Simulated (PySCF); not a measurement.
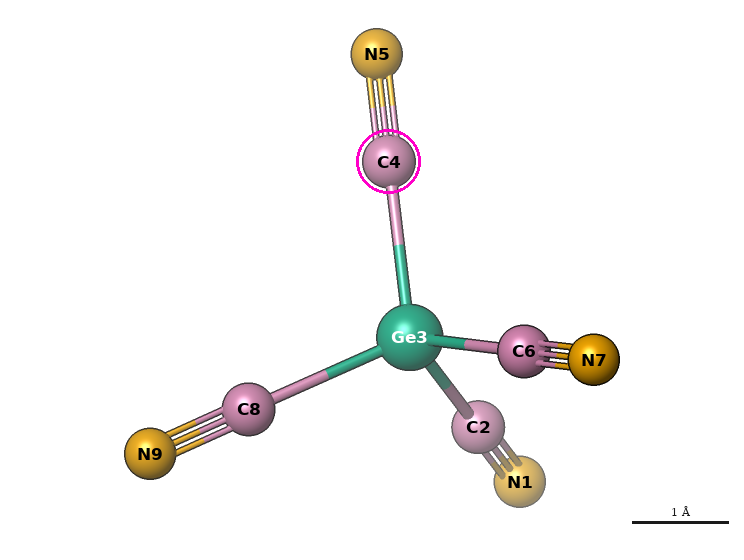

Orthographic view. Distant atoms are faded towards the background colour. Computed geometry: PBE0-D3(BJ)/def2-SVP optimisation. No frequency run is at hand to confirm it as a minimum.

Name the neighbours of the circled atom.

The circled atom is C4; it is bonded to Ge3, N5.

Which atom is farthest from the viewer?

N1, 2.4 Å behind the mean position.

What is the shortest path along bonds from the circled atom to N1?

C4–Ge3–C2–N1, 3 bonds; through space the two are 4.10 Å apart.

Which atom is nearest the viewer?

N7, 2.4 Å in front of the mean position.

Time and hardware: the PBE0-D3(BJ)/def2-SVP geometry optimisation behind this (9 atoms in its input) took 93 s on one thread of Arm Neoverse V1, with a peak memory of 0.56 GiB. The host was shared with other jobs, which can slow a run.
